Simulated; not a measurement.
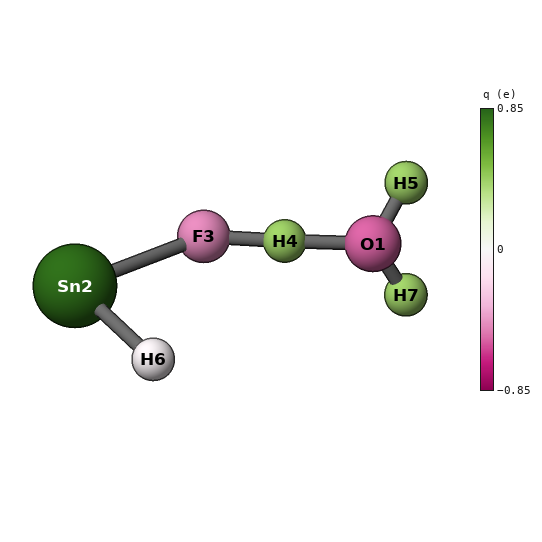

Atoms are coloured by their Mulliken charges. The species has charge +1 and is a spin singlet. Computed geometry: PBE0-D4/def2-TZVP optimisation. No frequency run is at hand to confirm it as a minimum. Level of theory: RKS PBE0-D4/def2-TZVP, core potentials on Sn.

Give the Mulliken charges atom by atom.

| atom | value (e) |
| --- | --- |
| O1 | −0.54 |
| Sn2 | 0.81 |
| F3 | −0.46 |
| H4 | 0.41 |
| H5 | 0.41 |
| H6 | −0.04 |
| H7 | 0.41 |

Mulliken values depend strongly on the basis set and can even reverse the polarity of a bond.

Time and hardware: the PBE0-D4/def2-TZVP run behind this (7 atoms in its input) took 57 s (wall time) on 2 threads of Arm Neoverse V1. The host was shared, and the program was a development build.
